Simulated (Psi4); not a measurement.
## C$_{2}$H$_{4}$FGa: single-point calculation (part 1 of 2)

The run: single-point calculation of C$_{2}$H$_{4}$FGa. Method and program: MP2/def2-SVP, UHF (Psi4 1.11).

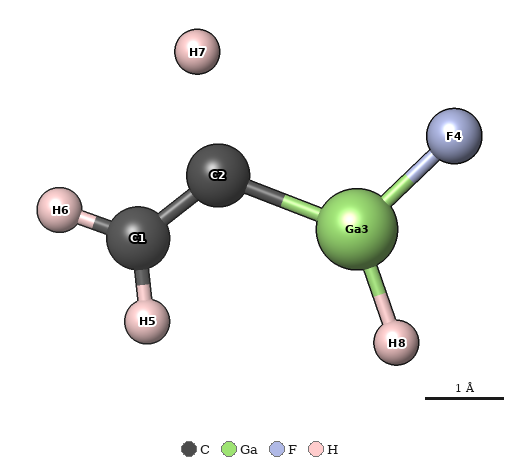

Figure 1. The structure (ball-and-stick view, seen on its broad side; atoms are numbered from 1 in the order of the input). Sticks mark near contacts. Bond lengths as drawn: C–C 1.33 Å, C–Ga 1.94 Å, C–H 1.09 Å, F–Ga 1.76 Å and Ga–H 1.56 Å.

### Input file (c2h4fga.py)
```python
import psi4

psi4.set_memory(1600000000)
psi4.set_num_threads(1)
psi4.core.set_output_file('c2h4fga.out', False)

with open('c2h4fga.xyz') as f:
    atoms = ''.join(f.readlines()[2:])
geom = psi4.geometry('0 1\n' + atoms + 'symmetry c1')

psi4.set_options({
    'basis': 'def2-SVP',
    'reference': 'uhf',
    'guess_mix': True,
    'num_frozen_docc': 12,
})

psi4.set_options({'reference': 'uhf', 'stability_analysis': 'follow', 'max_attempts': 5})
psi4.energy("scf")
psi4.set_options({'stability_analysis': 'none', 'guess': 'read', 'guess_mix': False})

energy_value, wavefunction = psi4.energy("mp2", return_wfn=True)
print('E =', round(energy_value, 9))
```

### File c2h4fga.xyz
```
8
C2H4FGa
C     -1.281919     0.870372     0.129545
C     -0.102219     0.264472     0.003645
Ga     0.036881    -1.665228     0.061045
F      1.665681    -2.311128    -0.130955
H     -2.206919     0.315472     0.268745
H     -1.385919     1.952772     0.100245
H      1.232300     1.179600    -0.202300
H     -1.071719    -2.741728     0.250645
```

Command:
```bash
python c2h4fga.py
```

### Log
```
=> Loading Basis Set <=

    Name: DEF2-SVP
    Role: ORBITAL
    Keyword: BASIS

         ---------------------------------------------------------
                                   SCF
                              UHF Reference
                        1 Threads,   1525 MiB Core
         ---------------------------------------------------------

  ==> Geometry <==

    Molecular point group: c1
    Full point group: C1

    Geometry (in Angstrom), charge = 0, multiplicity = 1:

       Center              X                  Y                   Z               Mass
    ------------   -----------------  -----------------  -----------------  -----------------
         C           -1.403677604901     2.115289618470     0.097304066156    12.000000000000
         C           -0.223977604901     1.509389618470    -0.028595933844    12.000000000000
         GA          -0.084877604901    -0.420310381530     0.028804066156    68.925573500000
         F            1.543922395099    -1.066210381530    -0.163195933844    18.998403162730
         H           -2.328677604901     1.560389618470     0.236504066156     1.007825032230
         H           -1.507677604901     3.197689618470     0.068004066156     1.007825032230
         H            1.110541395099     2.424517618470    -0.234540933844     1.007825032230
         H           -1.193477604901    -1.496810381530     0.218404066156     1.007825032230

  Running in c1 symmetry.

  Rotational constants: A =      0.54323  B =      0.09062  C =      0.07766 [cm^-1]
  Rotational constants: A =  16285.62320  B =   2716.64752  C =   2328.27375 [MHz]
  Nuclear repulsion =  244.471397996974986

  Charge       = 0
  Multiplicity = 1
  Electrons    = 56
  Nalpha       = 28
  Nbeta        = 28

  ==> Algorithm <==

  SCF Algorithm Type is DF.
  DIIS enabled.
  MOM disabled.
  Fractional occupation disabled.
  Guess Type is SAD.
  Energy threshold   = 1.00e-06
  Density threshold  = 1.00e-06
  Integral threshold = 1.00e-12

  ==> Primary Basis <==

  Basis Set: DEF2-SVP
    Blend: DEF2-SVP
    Number of shells: 42
    Number of basis functions: 94
    Number of Cartesian functions: 100
    Spherical Harmonics?: true
    Max angular momentum: 2

   => Loading Basis Set <=

    Name: (DEF2-SVP AUX)
    Role: JKFIT
    Keyword: DF_BASIS_SCF

  ==> Integral Setup <==

  DFHelper Memory: AOs need 0.040 GiB; user supplied 1.118 GiB.
  SCF_SUBTYPE=INCORE selected. In-core MEM_DF algorithm will be used.
  Using in-core AOs.

  ==> MemDFJK: Density-Fitted J/K Matrices <==

    J tasked:                   Yes
    K tasked:                   Yes
    wK tasked:                   No
    Memory [MiB]:              1144
    Algorithm:                 Core
    Schwarz Cutoff:           1E-12
    Mask sparsity (%):       4.4138
    Fitting Condition:        1E-10

   => Auxiliary Basis Set <=

  Basis Set: (DEF2-SVP AUX)
    Blend: DEF2-UNIVERSAL-JKFIT
    Number of shells: 159
    Number of basis functions: 565
    Number of Cartesian functions: 722
    Spherical Harmonics?: true
    Max angular momentum: 5

  Minimum eigenvalue in the overlap matrix is 3.0598221107E-03.
  Reciprocal condition number of the overlap matrix is 6.0294933550E-04.
    Using symmetric orthogonalization.

  ==> Pre-Iterations <==

  SCF Guess: Superposition of Atomic Densities via on-the-fly atomic UHF (no occupation information).

   -------------------------
    Irrep   Nso     Nmo
   -------------------------
     A         94      94
   -------------------------
    Total      94      94
   -------------------------

  ==> Iterations <==

                           Total Energy        Delta E     RMS |[F,P]|

   @DF-UHF iter SAD: -2095.22280164211952   -2.09522e+03   0.00000e+00
  Mixing beta HOMO/LUMO orbitals (28,29)
   @DF-UHF iter   1: -2098.94297466523676   -3.72017e+00   2.37239e-02 DIIS/ADIIS
   @DF-UHF iter   2: -2097.63567127344322    1.30730e+00   3.55356e-02 DIIS/ADIIS
   @DF-UHF iter   3: -2098.98767759914017   -1.35201e+00   2.27119e-02 DIIS/ADIIS
   @DF-UHF iter   4: -2100.27014976766350   -1.28247e+00   1.69286e-03 DIIS/ADIIS
   @DF-UHF iter   5: -2100.29020429872980   -2.00545e-02   7.56025e-04 DIIS/ADIIS
   @DF-UHF iter   6: -2100.29327036960876   -3.06607e-03   2.18105e-04 DIIS/ADIIS
   @DF-UHF iter   7: -2100.29386136850553   -5.90999e-04   9.10127e-05 DIIS
   @DF-UHF iter   8: -2100.29397317172925   -1.11803e-04   4.81433e-05 DIIS
   @DF-UHF iter   9: -2100.29401729799702   -4.41263e-05   2.55046e-05 DIIS
   @DF-UHF iter  10: -2100.29404117262129   -2.38746e-05   1.77130e-05 DIIS
   @DF-UHF iter  11: -2100.29405530193026   -1.41293e-05   1.60691e-05 DIIS
   @DF-UHF iter  12: -2100.29406801764299   -1.27157e-05   1.50508e-05 DIIS
   @DF-UHF iter  13: -2100.29409784651580   -2.98289e-05   1.28423e-05 DIIS
   @DF-UHF iter  14: -2100.29413423152027   -3.63850e-05   1.04618e-05 DIIS
   @DF-UHF iter  15: -2100.29414891551141   -1.46840e-05   9.74555e-06 DIIS
   @DF-UHF iter  16: -2100.29415641751120   -7.50200e-06   9.64690e-06 DIIS
   @DF-UHF iter  17: -2100.29415712463651   -7.07125e-07   9.66405e-06 DIIS
   @DF-UHF iter  18: -2100.29415461905546    2.50558e-06   9.58110e-06 DIIS
   @DF-UHF iter  19: -2100.29410541326433    4.92058e-05   6.92445e-06 DIIS
   @DF-UHF iter  20: -2100.29407643910918    2.89742e-05   3.70005e-06 DIIS
   @DF-UHF iter  21: -2100.29407459983304    1.83928e-06   1.77339e-06 DIIS
   @DF-UHF iter  22: -2100.29407394435611    6.55477e-07   6.21953e-07 DIIS
  Energy and wave function converged.

    Negative totally symmetric eigenvalue detected: -0.009907
    Wavefunction unstable!
    Lowest UHF->UHF stability eigenvalues:
       A -0.009907

    Rotating orbitals by 0.5 * pi / 2 radians along unstable eigenvector.
    Running SCF again with the rotated orbitals.
   @DF-UHF iter  23: -2100.01541883376922   -2.10002e+03   3.62377e-03 DIIS/ADIIS
   @DF-UHF iter  24: -2100.21256444675419   -1.97146e-01   1.56879e-03 DIIS/ADIIS
   @DF-UHF iter  25: -2100.26867681482418   -5.61124e-02   7.26921e-04 DIIS/ADIIS
   @DF-UHF iter  26: -2100.28533545919299   -1.66586e-02   3.80520e-04 DIIS/ADIIS
   @DF-UHF iter  27: -2100.29129242722047   -5.95697e-03   2.01924e-04 DIIS/ADIIS
   @DF-UHF iter  28: -2100.29333804740418   -2.04562e-03   1.06699e-04 DIIS/ADIIS
   @DF-UHF iter  29: -2100.29416311838531   -8.25071e-04   4.23947e-05 DIIS
   @DF-UHF iter  30: -2100.29433344174777   -1.70323e-04   2.43282e-05 DIIS
   @DF-UHF iter  31: -2100.29439060243431   -5.71607e-05   1.58248e-05 DIIS
   @DF-UHF iter  32: -2100.29442515031042   -3.45479e-05   1.02632e-05 DIIS
   @DF-UHF iter  33: -2100.29444121728648   -1.60670e-05   6.68365e-06 DIIS
   @DF-UHF iter  34: -2100.29445081929134   -9.60200e-06   2.99878e-06 DIIS
   @DF-UHF iter  35: -2100.29445307056085   -2.25127e-06   1.38614e-06 DIIS
   @DF-UHF iter  36: -2100.29445350244987   -4.31889e-07   6.81902e-07 DIIS
    Wavefunction stable under totally symmetric rotations.
    Lowest totally symmetric eigenvalue: 0.019542
    Lowest UHF->UHF stability eigenvalues:
       A 0.019542

    Stability analysis over.

  ==> Post-Iterations <==

   @Spin Contamination Metric:   1.502757968E-01
   @S^2 Expected:                0.000000000E+00
   @S^2 Observed:                1.502757968E-01
   @S   Expected:                0.000000000E+00
   @S   Observed:                0.000000000E+00

    Orbital Energies [Eh]
    ---------------------

    Alpha Occupied:

       1A   -378.806292     2A    -48.174808     3A    -42.517461
       4A    -42.513675     5A    -42.513042     6A    -26.212390
       7A    -11.272406     8A    -11.270776     9A     -6.418221
      10A     -4.517806    11A     -4.511417    12A     -4.509779
      13A     -1.473552    14A     -1.227221    15A     -1.227078
      16A     -1.222460    17A     -1.221669    18A     -1.215647
      19A     -1.031821    20A     -0.747181    21A     -0.650010
      22A     -0.622571    23A     -0.589133    24A     -0.579139
      25A     -0.537133    26A     -0.494988    27A     -0.410198
      28A     -0.406888

    Alpha Virtual:

      29A      0.047117    30A      0.112978    31A      0.141445
      32A      0.158101    33A      0.170594    34A      0.217937
      35A      0.247793    36A      0.265325    37A      0.288694
      38A      0.420459    39A      0.442391    40A      0.479489
      41A      0.499054    42A      0.541655    43A      0.569399
      44A      0.576614    45A      0.602087    46A      0.650620
      47A      0.704790    48A      0.714942    49A      0.729768
      50A      0.797027    51A      0.836058    52A      0.863640
      53A      0.895949    54A      0.912319    55A      0.986916
      56A      1.096312    57A      1.202156    58A      1.248424
      59A      1.428895    60A      1.559218    61A      1.612849
      62A      1.626493    63A      1.653881    64A      1.736607
      65A      1.801713    66A      1.840490    67A      1.863847
      68A      1.885336    69A      1.914829    70A      1.957871
      71A      2.059893    72A      2.074024    73A      2.079242
      74A      2.098446    75A      2.173984    76A      2.188591
      77A      2.366054    78A      2.372957    79A      2.405058
      80A      2.410002    81A      2.550179    82A      2.590146
      83A      2.604173    84A      2.742661    85A      2.793485
      86A      2.801096    87A      3.107462    88A      3.231819
      89A      3.436044    90A      3.531732    91A      3.539370
      92A      3.559989    93A      3.623016    94A      3.933080

    Beta Occupied:

       1A   -378.806275     2A    -48.174879     3A    -42.517603
       4A    -42.513743     5A    -42.513148     6A    -26.212311
       7A    -11.285899     8A    -11.263376     9A     -6.418322
      10A     -4.518125    11A     -4.511755    12A     -4.509745
      13A     -1.473318    14A     -1.227520    15A     -1.227509
      16A     -1.223014    17A     -1.222350    18A     -1.215900
      19A     -1.033144    20A     -0.760784    21A     -0.652712
      22A     -0.624432    23A     -0.589534    24A     -0.579801
      25A     -0.544123    26A     -0.498491    27A     -0.413232
      28A     -0.401208

    Beta Virtual:

      29A      0.057297    30A      0.111600    31A      0.140360
      32A      0.156119    33A      0.156430    34A      0.219120
      35A      0.249761    36A      0.265198    37A      0.282801
      38A      0.418771    39A      0.438879    40A      0.477134
      41A      0.495955    42A      0.537945    43A      0.572366
      44A      0.573650    45A      0.612620    46A      0.656730
      47A      0.709219    48A      0.728274    49A      0.734688
      50A      0.794363    51A      0.819110    52A      0.868266
      53A      0.885506    54A      0.911726    55A      0.976500
      56A      1.091960    57A      1.202868    58A      1.250478
      59A      1.442209    60A      1.561331    61A      1.612338
      62A      1.626937    63A      1.653770    64A      1.752992
      65A      1.796757    66A      1.844938    67A      1.861684
      68A      1.905306    69A      1.917638    70A      1.961053
      71A      2.045496    72A      2.052880    73A      2.080054
      74A      2.092276    75A      2.173247    76A      2.198011
      77A      2.364350    78A      2.372689    79A      2.404629
      80A      2.410972    81A      2.559835    82A      2.583544
      83A      2.596340    84A      2.742393    85A      2.787405
      86A      2.800869    87A      3.106636    88A      3.232678
      89A      3.435482    90A      3.531683    91A      3.539306
      92A      3.560033    93A      3.623212    94A      3.933189

    Final Occupation by Irrep:
              A
    DOCC [    28 ]
    SOCC [     0 ]
    NA   [    28 ]
    NB   [    28 ]

  @DF-UHF Final Energy: -2100.29445350244987

   => Energetics <=

    Nuclear Repulsion Energy =            244.4713979969749857
    One-Electron Energy =               -3415.7048022943899923
    Two-Electron Energy =                1070.9389507949649669
    Total Energy =                      -2100.2944535024498691

  UHF NO Occupations:
  HONO-2 :   26  A 1.9995045
  HONO-1 :   27  A 1.9652468
  HONO-0 :   28  A 1.9594342
  LUNO+0 :   29  A 0.0405658
  LUNO+1 :   30  A 0.0347532
  LUNO+2 :   31  A 0.0004955
  LUNO+3 :   32  A 0.0003914

Computation Completed

Properties will be evaluated at   0.000000,   0.000000,   0.000000 [a0]

Properties computed using the SCF density matrix

 Multipole Moments:

 ------------------------------------------------------------------------------------
     Multipole            Electronic (a.u.)      Nuclear  (a.u.)        Total (a.u.)
 ------------------------------------------------------------------------------------

 L = 1.  Multiply by 2.5417464519 to convert [e a0] to [Debye]
 Dipole X            :          3.3569018           -4.5752667           -1.2183649
 Dipole Y            :         -8.5359844            9.0864583            0.5504738
 Dipole Z            :         -0.0964620            0.2358051            0.1393432
 Magnitude           :                                                    1.3441916
```

Cost: the Psi4 run behind this (8 atoms in its input) took 12 s of wall time on one thread of AMD EPYC 7R43 (Zen 3). The host was shared with other jobs, which can slow a run.
